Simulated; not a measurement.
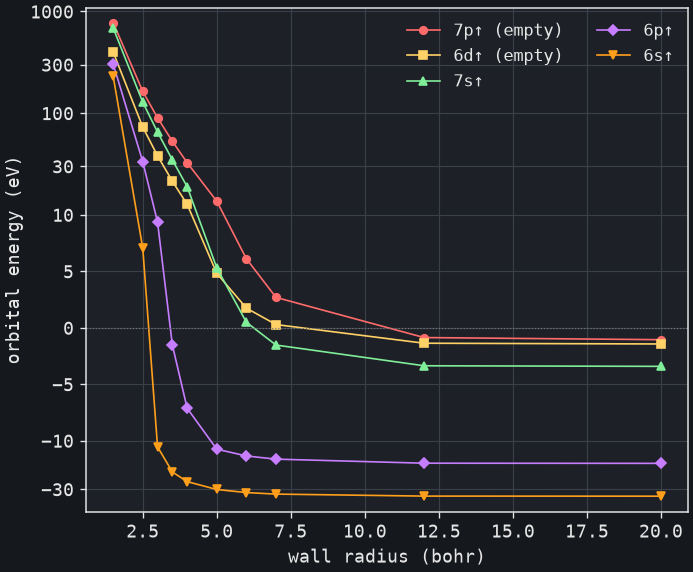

System: a free Ra atom, configuration [Rn] 7s2. It is put inside a hard spherical wall of varying radius. Computed with the in-house radial solver: scalar-relativistic Kohn-Sham, LDA (Slater exchange, Perdew-Wang correlation), spin-polarised, spherical densities, finite nucleus. The plot shows the outer orbital energies (spin up), on a scale that is linear within ±10 eV and logarithmic beyond.

Describe the level shifts under confinement.

Answer. The levels rise as the wall closes in: 7s↑ goes from −3.42 eV at 20 bohr to 690.0 eV at 1.5 bohr and passes zero between 7 and 6 bohr. On compression 6d↑ drops below 7s↑ between 6 and 5 bohr; the level of higher l rises less. The fastest to rise is 7p↑ (by 779.1 eV), the slowest 6s↑ (by 266.9 eV): the wall presses hardest on the most extended orbitals.

Cost: 10 timed runs behind this needed 0.21 to 0.24 s of wall time each (median 0.22 s), on one thread (processor not recorded).
